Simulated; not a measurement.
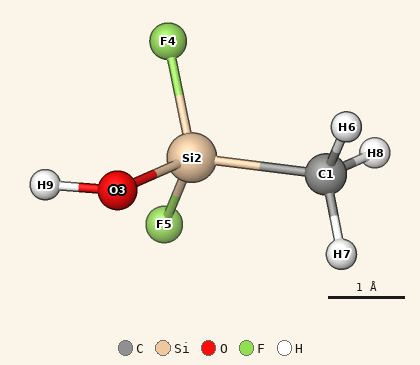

The starting structure (ball-and-stick view, seen at an oblique angle; atoms are numbered from 1 in the order of the input). Bond lengths as drawn: C–H 1.11 Å, C–Si 1.85 Å, F–Si 1.63 Å, H–O 0.97 Å and O–Si 1.66 Å.

# Run report: CH$_{4}$F$_{2}$OSi, geometry relaxation

CH$_{4}$F$_{2}$OSi, SMILES C[Si](O)(F)F, computed with RKS BHLYP-D4/def2-TZVP.

Figures and captions count atoms from 1; the log counts them from 0 in places.

## The input
```yaml
crystal:
  periodic: [false, false, false]
  atoms:
    - { symbol: C, position_ang: [-1.206503, 0.341589, -0.161824] }
    - { symbol: Si, position_ang: [0.577256, -0.136315, -0.180113] }
    - { symbol: O, position_ang: [1.099073, -0.493507, 1.349379] }
    - { symbol: F, position_ang: [0.840962, -1.413643, -1.161516] }
    - { symbol: F, position_ang: [1.486736, 1.063875, -0.809871] }
    - { symbol: H, position_ang: [-1.839348, -0.481065, 0.224984] }
    - { symbol: H, position_ang: [-1.363422, 1.233552, 0.476157] }
    - { symbol: H, position_ang: [-1.541155, 0.586187, -1.189302] }
    - { symbol: H, position_ang: [2.034901, -0.746972, 1.435106] }
basis:
  gaussian: { orbitals: def2-TZVP }
hamiltonian:
  xc: { name: BHLYP }
  dispersion: d4
output:
  forces: true
relax:
  f_tol: 0.003
  max_steps: 120
```

Machine: 1 thread of AMD EPYC (Zen 3), 128 GiB of memory available, shared host.

Launch command:
```bash
dft run input.yaml --threads 1 --pin off --max-ram 2560MiB --backend cpu --events-out ev --progress --plain --runs-dir out
```

## Log
```
The last accepted step is kept in [file] (removed where the run ends without a failure and the disk answers)
Engine: dft, x86_64-unknown-linux-gnu
Functional definition: BHLYP
  parameter a = 0.5
  exchange = (1 - a)*b88_x + a*exact_x
  correlation = lyp_c
1202 factors; their error is unknown
mean field evaluation 1: about -16459.5867 eV, gradient 6.7e1 eV
mean field evaluation 2: about -16459.2936 eV, gradient 7.0e1 eV
mean field evaluation 4: about -16466.8023 eV, gradient 1.7e0 eV
mean field evaluation 8: about -16466.8089 eV, gradient 1.7e-2 eV
mean field evaluation 16: about -16466.9376 eV, gradient 6.9e-5 eV
mean field -16466.93756524 eV, -605.1487938316 hartree, gradient 6.9e-5 eV, S^2 0.000000; 0 other end points of the search recorded, 0 dependent functions left out
the calculation of the forces begins
reference -16466.93771880 eV, -605.1487994745 hartree; 25, 25 occupied and 160, 160 virtual orbitals, 1202 factors
relax step   1: F+E_penalty+E_count = -16467.13309213 eV  Δ(F+E_penalty+E_count) = +0.000e0 eV  max|allowed force component| = 1.511e0 eV/Å  Δτ_max = 0.0000 Å  (27 SCF iters, accepted)
these checks for a lower state are left out or cut short: starts, cluster_reference, orbital_swaps, neighbouring_geometries, increment
1202 factors; their error is unknown
mean field -16467.08156374 eV, -605.1540856787 hartree, gradient 1.5e-5 eV, S^2 0.000000; 0 other end points of the search recorded, 0 dependent functions left out
the calculation of the forces begins
reference -16467.08171594 eV, -605.1540912721 hartree; 25, 25 occupied and 160, 160 virtual orbitals, 1202 factors
relax step   2: F+E_penalty+E_count = -16467.27812226 eV  Δ(F+E_penalty+E_count) = -1.450e-1 eV  max|allowed force component| = 8.945e-1 eV/Å  Δτ_max = 0.0298 Å  (31 SCF iters, accepted)
these checks for a lower state are left out or cut short: starts, cluster_reference, orbital_swaps, neighbouring_geometries, increment
1202 factors; their error is unknown
mean field -16467.13109636 eV, -605.1559059690 hartree, gradient 1.5e-5 eV, S^2 0.000000; 0 other end points of the search recorded, 0 dependent functions left out
the calculation of the forces begins
reference -16467.13124804 eV, -605.1559115430 hartree; 25, 25 occupied and 160, 160 virtual orbitals, 1202 factors
relax step   3: F+E_penalty+E_count = -16467.32871715 eV  Δ(F+E_penalty+E_count) = -5.059e-2 eV  max|allowed force component| = 1.309e-1 eV/Å  Δτ_max = 0.0330 Å  (31 SCF iters, accepted)
these checks for a lower state are left out or cut short: starts, cluster_reference, orbital_swaps, neighbouring_geometries, increment
1202 factors; their error is unknown
mean field evaluation 32: about -16466.9847 eV, gradient 2.9e0 eV
mean field -16467.13486950 eV, -605.1560446290 hartree, gradient 1.6e-5 eV, S^2 0.000000; 0 other end points of the search recorded, 0 dependent functions left out
the calculation of the forces begins
reference -16467.13502114 eV, -605.1560502019 hartree; 25, 25 occupied and 160, 160 virtual orbitals, 1202 factors
relax step   4: F+E_penalty+E_count = -16467.33252552 eV  Δ(F+E_penalty+E_count) = -3.808e-3 eV  max|allowed force component| = 3.009e-1 eV/Å  Δτ_max = 0.0566 Å  (31 SCF iters, accepted)
these checks for a lower state are left out or cut short: starts, cluster_reference, orbital_swaps, neighbouring_geometries, increment
1202 factors; their error is unknown
mean field -16467.13595430 eV, -605.1560844947 hartree, gradient 1.5e-5 eV, S^2 0.000000; 0 other end points of the search recorded, 0 dependent functions left out
the calculation of the forces begins
reference -16467.13610598 eV, -605.1560900689 hartree; 25, 25 occupied and 160, 160 virtual orbitals, 1202 factors
relax step   5: F+E_penalty+E_count = -16467.33360592 eV  Δ(F+E_penalty+E_count) = -1.080e-3 eV  max|allowed force component| = 7.359e-2 eV/Å  Δτ_max = 0.0103 Å  (32 SCF iters, accepted)
these checks for a lower state are left out or cut short: starts, cluster_reference, orbital_swaps, neighbouring_geometries, increment
1202 factors; their error is unknown
mean field -16467.13623120 eV, -605.1560946707 hartree, gradient 1.5e-5 eV, S^2 0.000000; 0 other end points of the search recorded, 0 dependent functions left out
the calculation of the forces begins
reference -16467.13638289 eV, -605.1561002455 hartree; 25, 25 occupied and 160, 160 virtual orbitals, 1202 factors
relax step   6: F+E_penalty+E_count = -16467.33388161 eV  Δ(F+E_penalty+E_count) = -2.757e-4 eV  max|allowed force component| = 2.017e-3 eV/Å  Δτ_max = 0.0038 Å  (33 SCF iters, accepted)
1202 factors; their error is unknown
mean field evaluation 64: about -16467.0069 eV, gradient 3.0e-1 eV
```

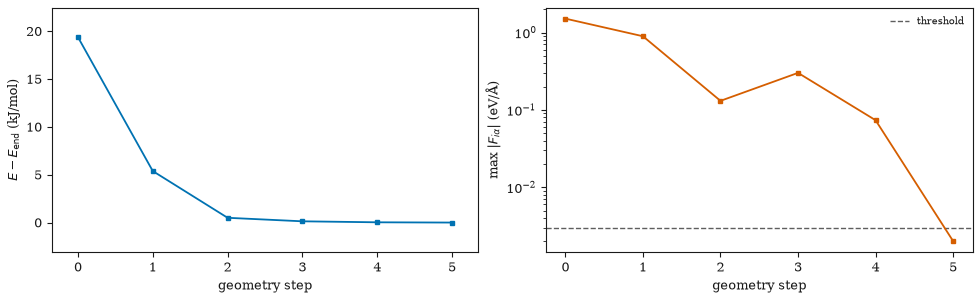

Progress of the relaxation, step by step (the first geometry is step 0 here and step 1 in the log).

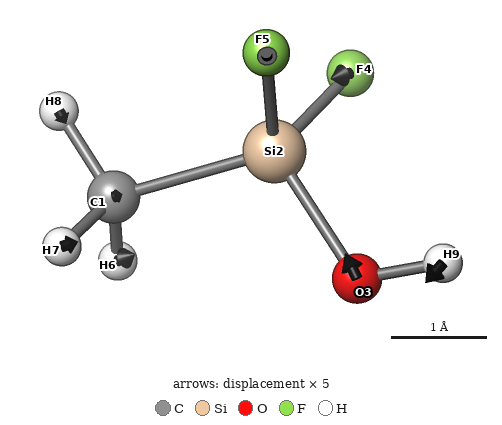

The starting structure with the displacements as black arrows, magnified 5 times (ball-and-stick view, seen at a tilt). The two geometries are laid on each other by the best rigid fit. After 5 geometry steps the energy has fallen by 19.4 kJ/mol. The largest force component goes from 1.5 to 0.002 eV/Å. O3 moves most after the best rigid fit: 0.061 Å. By element the largest moves are O 0.061 Å, H 0.059 Å, F 0.056 Å, C 0.021 Å, Si 0.015 Å. Distances before and after: Si2–F4 1.632 → 1.577 Å, Si2–O3 1.655 → 1.608 Å, O3–H9 0.973 → 0.949 Å, C1–H6 1.108 → 1.084 Å. Among the angles that change: Si2–O3–H9 116.2° → 121.9°. (Atoms are counted from 1 in the order of the input.)

```
mean field -16467.13623120 eV, -605.1560946707 hartree, gradient 1.5e-5 eV, S^2 0.000000; 1 other end points of the search recorded, 0 dependent functions left out
the calculation of the forces begins
reference -16467.13638289 eV, -605.1561002455 hartree; 25, 25 occupied and 160, 160 virtual orbitals, 1202 factors
Total energy: -16467.33403331 eV, -605.1633637641 hartree
Atom 0 at    -1.185604     0.337836    -0.162140 Å, force     0.002017    -0.000713     0.000427 eV/Å
Atom 1 at     0.579027    -0.130314    -0.193753 Å, force    -0.001434     0.000204     0.000535 eV/Å
Atom 2 at     1.089010    -0.479308     1.291286 Å, force    -0.000260     0.000187     0.001321 eV/Å
Atom 3 at     0.822319    -1.362971    -1.147042 Å, force     0.000618     0.000897    -0.000327 eV/Å
Atom 4 at     1.461958     1.024500    -0.805521 Å, force     0.000123    -0.000876    -0.000469 eV/Å
Atom 5 at    -1.788557    -0.474477     0.226935 Å, force     0.000203    -0.000212    -0.000167 eV/Å
Atom 6 at    -1.338457     1.205797     0.468775 Å, force     0.000311     0.000233    -0.000172 eV/Å
Atom 7 at    -1.535684     0.575243    -1.160150 Å, force    -0.001296     0.000349    -0.000440 eV/Å
Atom 8 at     1.984488    -0.742606     1.464608 Å, force    -0.000284    -0.000068    -0.000709 eV/Å
Dipole moment:    -0.086444    -0.006872     0.213321 e Å
```

## Trajectory as extended XYZ (Å, eV, eV/Å), 6 frames, from step=1 to step=6
```
9
Properties=species:S:1:pos:R:3:forces:R:3 step=1 energy=-16467.13309
C    -1.2065    0.3416   -0.1618   -0.3200   0.0963  -0.0612
Si    0.5773   -0.1363   -0.1801    1.1056  -0.2381  -0.3468
O     1.0991   -0.4935    1.3494    0.6899   0.0418  -1.4496
F     0.8410   -1.4136   -1.1615   -0.2600   1.5114   1.1360
F     1.4867    1.0639   -0.8099   -1.0016  -1.4422   0.7218
H    -1.8393   -0.4811    0.2250    0.4936   0.5804  -0.2732
H    -1.3634    1.2336    0.4762    0.1357  -0.6491  -0.4517
H    -1.5412    0.5862   -1.1893    0.2254  -0.1742   0.7357
H     2.0349   -0.7470    1.4351   -1.0685   0.2737  -0.0110
9
Properties=species:S:1:pos:R:3:forces:R:3 step=2 energy=-16467.27812
C    -1.1987    0.3404   -0.1634   -0.0137   0.0097  -0.0161
Si    0.5711   -0.1333   -0.1765    0.7852  -0.1624  -0.3164
O     1.0934   -0.4880    1.3308    0.0879   0.1146  -0.8945
F     0.8339   -1.3910   -1.1435   -0.1736   0.8857   0.6708
F     1.4751    1.0428   -0.7979   -0.6114  -0.8371   0.4344
H    -1.8136   -0.4730    0.2205    0.1208   0.1542  -0.0676
H    -1.3511    1.2161    0.4670    0.0225  -0.1716  -0.1164
H    -1.5334    0.5802   -1.1729    0.0641  -0.0500   0.2051
H     2.0120   -0.7405    1.4190   -0.2818   0.0568   0.1008
9
Properties=species:S:1:pos:R:3:forces:R:3 step=3 energy=-16467.32872
C    -1.1890    0.3384   -0.1634   -0.0120   0.0018   0.0237
Si    0.5725   -0.1316   -0.1803   -0.0554   0.0027   0.0753
O     1.0861   -0.4813    1.3056    0.1000  -0.0106  -0.0787
F     0.8283   -1.3632   -1.1267   -0.0074  -0.1086  -0.0863
F     1.4613    1.0169   -0.7876    0.0598   0.1144  -0.0504
H    -1.7973   -0.4719    0.2210   -0.0114   0.0006  -0.0001
H    -1.3430    1.2079    0.4648   -0.0138   0.0036   0.0003
H    -1.5261    0.5755   -1.1653   -0.0224   0.0063  -0.0148
H     1.9958   -0.7370    1.4150   -0.0375  -0.0101   0.1309
9
Properties=species:S:1:pos:R:3:forces:R:3 step=4 energy=-16467.33253
C    -1.1855    0.3382   -0.1652    0.0188  -0.0054   0.0103
Si    0.5787   -0.1307   -0.1912    0.0269   0.0009  -0.0454
O     1.0951   -0.4811    1.2917   -0.3009   0.0904  -0.0690
F     0.8184   -1.3622   -1.1468    0.0140  -0.0118   0.0047
F     1.4580    1.0257   -0.8053    0.0173   0.0005   0.0074
H    -1.7847   -0.4753    0.2242   -0.0392  -0.0153   0.0261
H    -1.3343    1.2052    0.4663   -0.0283   0.0237   0.0305
H    -1.5420    0.5772   -1.1608    0.0421  -0.0118   0.0043
H     1.9848   -0.7433    1.4701    0.2494  -0.0711   0.0312
9
Properties=species:S:1:pos:R:3:forces:R:3 step=5 energy=-16467.33361
C    -1.1853    0.3375   -0.1604    0.0055   0.0009  -0.0135
Si    0.5795   -0.1300   -0.1964    0.0128  -0.0060   0.0167
O     1.0882   -0.4787    1.2886    0.0736  -0.0246   0.0384
F     0.8226   -1.3639   -1.1490   -0.0057   0.0283   0.0065
F     1.4631    1.0256   -0.8073   -0.0202  -0.0227  -0.0002
H    -1.7900   -0.4734    0.2284    0.0097  -0.0138  -0.0070
H    -1.3406    1.2051    0.4702    0.0159   0.0084  -0.0041
H    -1.5323    0.5743   -1.1592   -0.0256   0.0084  -0.0112
H     1.9834   -0.7427    1.4683   -0.0659   0.0210  -0.0257
9
Properties=species:S:1:pos:R:3:forces:R:3 step=6 energy=-16467.33388
C    -1.1856    0.3378   -0.1621    0.0020  -0.0007   0.0004
Si    0.5790   -0.1303   -0.1938   -0.0014   0.0002   0.0005
O     1.0890   -0.4793    1.2913   -0.0003   0.0002   0.0013
F     0.8223   -1.3630   -1.1470    0.0006   0.0009  -0.0003
F     1.4620    1.0245   -0.8055    0.0001  -0.0009  -0.0005
H    -1.7886   -0.4745    0.2269    0.0002  -0.0002  -0.0002
H    -1.3385    1.2058    0.4688    0.0003   0.0002  -0.0002
H    -1.5357    0.5752   -1.1602   -0.0013   0.0003  -0.0004
H     1.9845   -0.7426    1.4646   -0.0003  -0.0001  -0.0007
```

## Key numbers

- outcome: converged
- total energy: −16467.3340 eV
- mean-field energy: −16467.1364 eV
- largest force (length of the vector) at the end: 0.002 eV/Å
- wall time: 80 s
- peak memory: 0.43 GiB
